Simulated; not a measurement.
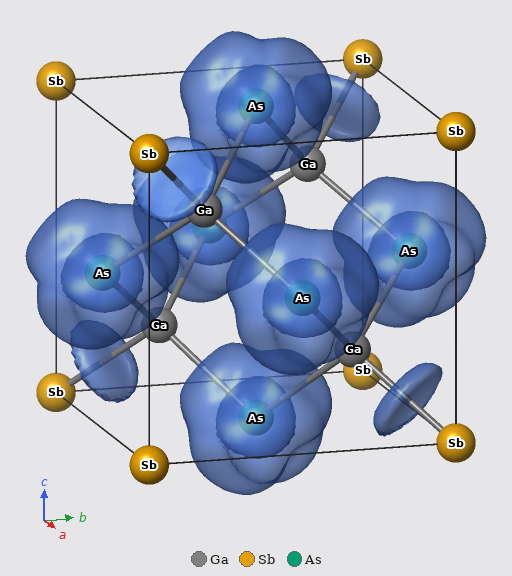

The picture shows: Ga4SbAs3. Isosurface of the ELF at 0.6 (blue), seen slightly off an axis. Only the valence region is drawn (cores and ρ < 0.01 e/Å³ removed). Sticks mark near contacts.

Space group P-43m; a structure generated by program, which may or may not match a known phase.

Level of theory: DFT PBE, scalar-relativistic, plane waves, PAW.

In a PAW calculation such maps are meaningful between the atoms, not at the nuclei.

Q: Identify the bonds, lone pairs and shells in this picture.

A: The ELF exceeds this value in four regions between bonded Ga–Sb atoms and three regions on As in which the atom's valence shell and bonds are merged, counted in one cell of 8 atoms. Any copies at cell faces, edges or corners count once.

Values along some short contacts:
Ga–As (2.51 Å): the ELF peaks at about 0.80 between the atoms. Ga–Sb (2.62 Å): the ELF peaks at about 0.70 between the atoms.

The PBE single point behind this (8 atoms in its input) took 7.6 min (wall time) on one thread of Intel Xeon at 2.5 GHz (Skylake/Cascade Lake), with a peak memory of 0.97 GiB. The host was shared with other jobs. The program was a development build.
